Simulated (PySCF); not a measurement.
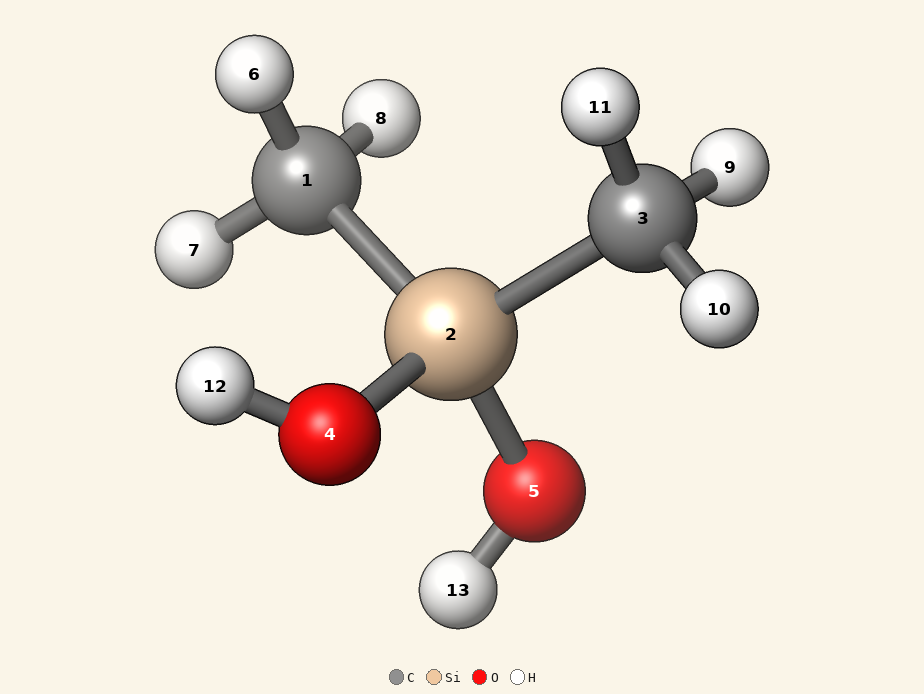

Numbered structure. The geometry was computed by an optimisation with PBE0-D3(BJ)/def2-SVP. No frequency run is at hand to confirm it as a minimum.

**How are the neighbours of atom 5 arranged?**

O5 has 2 neighbours (Si2 at 1.66, H13 at 0.96 Å); the arrangement is bent.

**How are the neighbours of atom 4 arranged?**

O4 has 2 neighbours (Si2 at 1.67, H12 at 0.96 Å); the arrangement is bent.

**How are the neighbours of atom 3 arranged?**

C3 has 4 neighbours (Si2 at 1.86, H9 at 1.10, H10 at 1.10, H11 at 1.10 Å); the arrangement is tetrahedral.

**How are the neighbours of atom 2 arranged?**

Si2 has 4 neighbours (C1 at 1.87, C3 at 1.86, O4 at 1.67, O5 at 1.66 Å); the arrangement is tetrahedral.

The PBE0-D3(BJ)/def2-SVP geometry optimisation behind this (13 atoms in its input) needed 76 s on one thread (processor not recorded).
